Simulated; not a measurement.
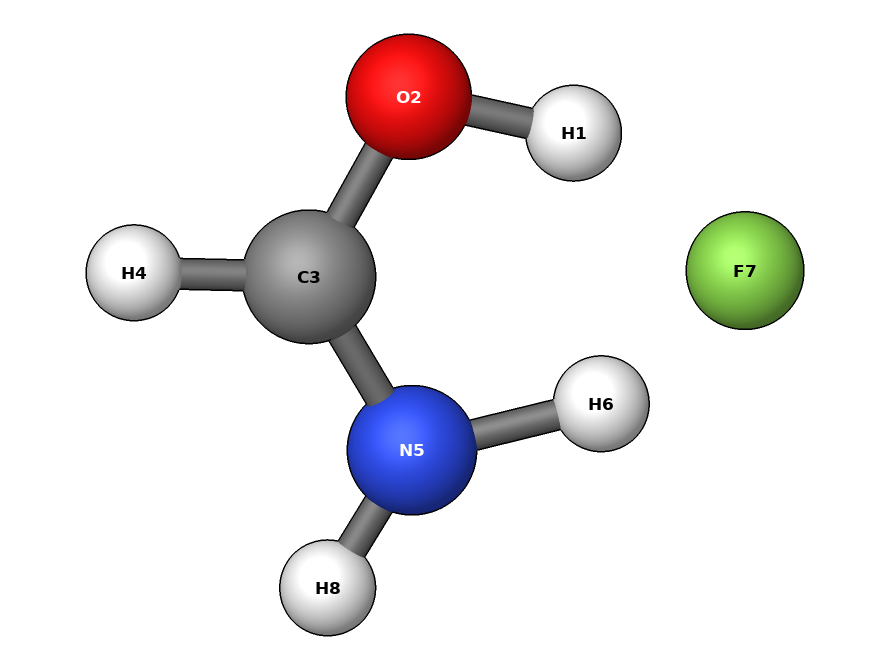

The questions are on Mulliken charges. The computed structure is the end point of a PBE0-D4/def2-TZVP saddle-point search. Properties computed with RKS PBE0-D4/def2-TZVP.

Which atom carries the highest charge (most positive or least negative)?

Answer. H1 (0.37 e).

And the lowest?

Answer. F7 (−0.55 e).

List the Mulliken charges.

| atom | value (e) |
| --- | --- |
| H1 | 0.37 |
| O2 | −0.34 |
| C3 | 0.18 |
| H4 | 0.14 |
| N5 | −0.39 |
| H6 | 0.36 |
| F7 | −0.55 |
| H8 | 0.24 |

Mulliken values depend strongly on the basis set and can even reverse the polarity of a bond.

The PBE0-D4/def2-TZVP vibrational analysis behind this (8 atoms in its input) took 27 s of wall time on 2 threads of Intel Xeon 6975P-C. The host was shared, so the time is rough. The program was a development build.
